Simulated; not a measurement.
Geometry relaxation, with input and output: OF2 (charge +2)

- system: OF2, charge +2
- method: PBE/def2-SVP, UKS

The geometry was optimised with PBE/def2-SVP. Figures and captions count atoms from 1; the log counts them from 0 in places.

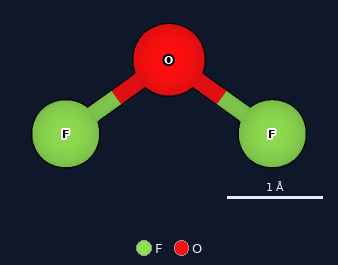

Figure 1. The structure as given in the input (ball-and-stick view, seen on its broad side).

**Results in brief**

```tsv
quantity	value
outcome	converged
total energy	−272.836210 hartree
basis functions	42
largest force	0.006 eV/Å
SCF solution under orbital rotations	stable
hardware	1 thread of Arm Neoverse V2, 24 GiB of memory available, shared host
wall time	6.9 s
peak memory	0.096 GiB
```

**Input**
```yaml
crystal:
  periodic: [false, false, false]
  atoms:
    - {symbol: F, position_ang: [0.952944, -0.316514, 0.490638]}
    - {symbol: O, position_ang: [0.000656, 0.516206, 0.056883]}
    - {symbol: F, position_ang: [-0.953600, -0.199682, -0.547531]}
basis:
  gaussian:
    orbitals: def2-SVP
total_charge: 2
magnetization:
  spin_polarized: true
  initial_magnetization: 0
hamiltonian:
  xc: {name: PBE}
relax: {}
```

Launched with:
```bash
dft run run.yaml --threads 1 --pin off --max-ram 3480MiB --events-out events.jsonl --progress --plain --runs-dir runs
```

**The program's output**
```
The last accepted step is kept in runs//last_step.txt (removed where the run ends without a failure and the disk answers)
Functional definition: PBE
  name "PBE"
  parameter kappa = 0.804
  parameter beta = 0.06672455060314922
  exchange = pbe_x(kappa = kappa, mu = beta*pi^2/3)
  correlation = pbe_c(beta = beta)
439 factors; their error is unknown
mean field evaluation 1: about -7413.6494 eV, gradient 6.1e1 eV
mean field evaluation 2: about -7329.8258 eV, gradient 1.5e2 eV
mean field evaluation 4: about -7422.9316 eV, gradient 2.0e1 eV
mean field evaluation 8: about -7424.1834 eV, gradient 1.6e-1 eV
mean field evaluation 16: about -7424.1558 eV, gradient 6.0e-5 eV
mean field evaluation 32: about -7422.4377 eV, gradient 8.5e-1 eV
mean field -7424.15580260 eV, -272.8326934720 hartree, gradient 8.0e-7 eV, S^2 0.000000; 9 other end points of the search recorded, 0 dependent functions left out
the calculation of the forces begins
reference -7424.15580981 eV, -272.8326937370 hartree; 12, 12 occupied and 30, 30 virtual orbitals, 439 factors
relax step   1: F+E_penalty+E_count = -7424.15580260 eV  Δ(F+E_penalty+E_count) = +0.000e0 eV  max|allowed force component| = 2.512e0 eV/Å  Δτ_max = 0.0000 Å  (181 SCF iters, accepted)
these checks for a lower state are left out or cut short: starts, cluster_reference, orbital_swaps, neighbouring_geometries, increment
439 factors; their error is unknown
mean field evaluation 64: about -7424.2264 eV, gradient 1.3e-4 eV
mean field -7424.22637547 eV, -272.8352869770 hartree, gradient 2.4e-5 eV, S^2 0.000000; 0 other end points of the search recorded, 0 dependent functions left out
the calculation of the forces begins
reference -7424.22638266 eV, -272.8352872413 hartree; 12, 12 occupied and 30, 30 virtual orbitals, 439 factors
relax step   2: F+E_penalty+E_count = -7424.22637547 eV  Δ(F+E_penalty+E_count) = -7.057e-2 eV  max|allowed force component| = 1.182e0 eV/Å  Δτ_max = 0.0289 Å  (36 SCF iters, accepted)
these checks for a lower state are left out or cut short: starts, cluster_reference, orbital_swaps, neighbouring_geometries, increment
439 factors; their error is unknown
mean field -7424.25104232 eV, -272.8361934672 hartree, gradient 2.4e-5 eV, S^2 0.000000; 0 other end points of the search recorded, 0 dependent functions left out
the calculation of the forces begins
reference -7424.25104948 eV, -272.8361937302 hartree; 12, 12 occupied and 30, 30 virtual orbitals, 439 factors
relax step   3: F+E_penalty+E_count = -7424.25104232 eV  Δ(F+E_penalty+E_count) = -2.467e-2 eV  max|allowed force component| = 1.581e-1 eV/Å  Δτ_max = 0.0188 Å  (34 SCF iters, accepted)
these checks for a lower state are left out or cut short: starts, cluster_reference, orbital_swaps, neighbouring_geometries, increment
439 factors; their error is unknown
mean field -7424.25147774 eV, -272.8362094684 hartree, gradient 2.6e-5 eV, S^2 0.000000; 0 other end points of the search recorded, 0 dependent functions left out
the calculation of the forces begins
reference -7424.25148490 eV, -272.8362097316 hartree; 12, 12 occupied and 30, 30 virtual orbitals, 439 factors
relax step   4: F+E_penalty+E_count = -7424.25147774 eV  Δ(F+E_penalty+E_count) = -4.354e-4 eV  max|allowed force component| = 5.956e-3 eV/Å  Δτ_max = 0.0024 Å  (35 SCF iters, accepted)
439 factors; their error is unknown
mean field evaluation 96: about -7424.2515 eV, gradient 2.4e-3 eV
```

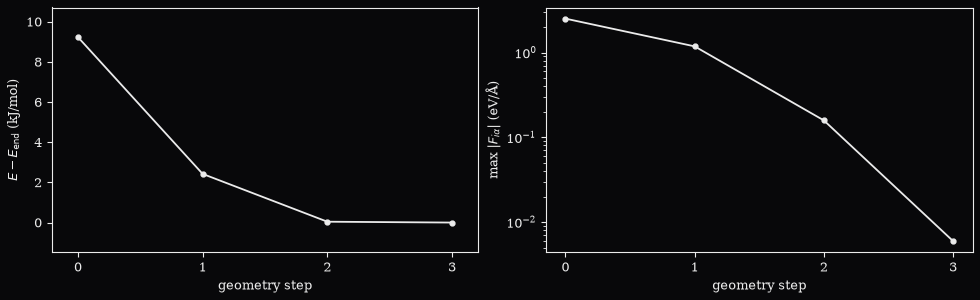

Figure 2. Progress of the relaxation, step by step (the first geometry is step 0 here and step 1 in the log).

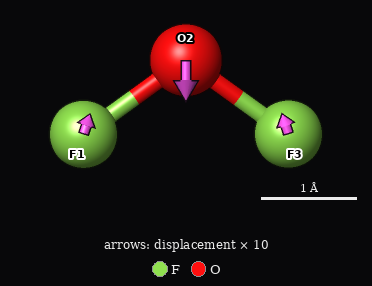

Figure 3. The starting structure with the displacements as pink arrows, magnified 10 times (ball-and-stick view, seen on its broad side). The two geometries are laid on each other by the best rigid fit. The largest move after the best rigid fit is that of O2, 0.045 Å. Largest moves by element: O 0.045 Å, F 0.024 Å. Distances before and after: F1–O2 1.337 → 1.293 Å. Among the angles that change: F1–O2–F3 108.7° → 113.3°. Over 3 geometry steps the energy falls by 9.23 kJ/mol. The largest force component goes from 2.5 to 0.006 eV/Å. (Atoms are counted from 1 in the order of the input.)

```
mean field -7424.25147774 eV, -272.8362094684 hartree, gradient 2.6e-5 eV, S^2 0.000000; 6 other end points of the search recorded, 0 dependent functions left out
the calculation of the forces begins
reference -7424.25148490 eV, -272.8362097316 hartree; 12, 12 occupied and 30, 30 virtual orbitals, 439 factors
Total energy: -7424.25148490 eV, -272.8362097316 hartree
Atom 0 at     0.946545    -0.293623     0.489617 Å, force    -0.003846     0.003214    -0.001768 eV/Å
Atom 1 at     0.000599     0.471212     0.051925 Å, force    -0.000008    -0.005956    -0.000656 eV/Å
Atom 2 at    -0.947144    -0.177579    -0.541552 Å, force     0.003854     0.002742     0.002425 eV/Å
Dipole moment:     0.000085     0.066717     0.007352 e Å
```

**Trajectory as extended XYZ (Å, eV, eV/Å), 4 frames, from step=1 to step=4**
```
3
Properties=species:S:1:pos:R:3:forces:R:3 step=1 energy=-7424.15580
F     0.9529   -0.3165    0.4906   -0.7141   1.2997  -0.2513
O     0.0007    0.5162    0.0569   -0.0032  -2.5118  -0.2768
F    -0.9536   -0.1997   -0.5475    0.7173   1.2120   0.5281
3
Properties=species:S:1:pos:R:3:forces:R:3 step=2 energy=-7424.22638
F     0.9590   -0.3025    0.4955   -0.5984   0.6278  -0.2611
O     0.0006    0.4874    0.0537   -0.0015  -1.1821  -0.1303
F    -0.9596   -0.1849   -0.5493    0.5999   0.5543   0.3914
3
Properties=species:S:1:pos:R:3:forces:R:3 step=3 energy=-7424.25104
F     0.9446   -0.2925    0.4887    0.0891  -0.0845   0.0399
O     0.0006    0.4693    0.0517    0.0002   0.1581   0.0174
F    -0.9452   -0.1767   -0.5404   -0.0893  -0.0736  -0.0573
3
Properties=species:S:1:pos:R:3:forces:R:3 step=4 energy=-7424.25148
F     0.9465   -0.2936    0.4896   -0.0038   0.0032  -0.0018
O     0.0006    0.4712    0.0519    0.0000  -0.0060  -0.0007
F    -0.9471   -0.1776   -0.5416    0.0039   0.0027   0.0024
```

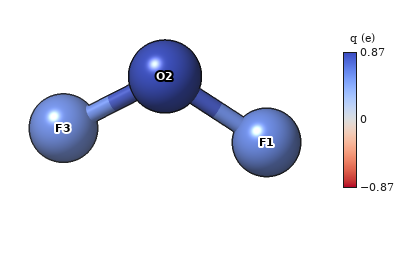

Figure 4. Mulliken charges, as the colour of each atom (ball-and-stick view, seen at an oblique angle; atoms are numbered from 1 in the order of the input). By element: F +0.58 and O +0.83 e.
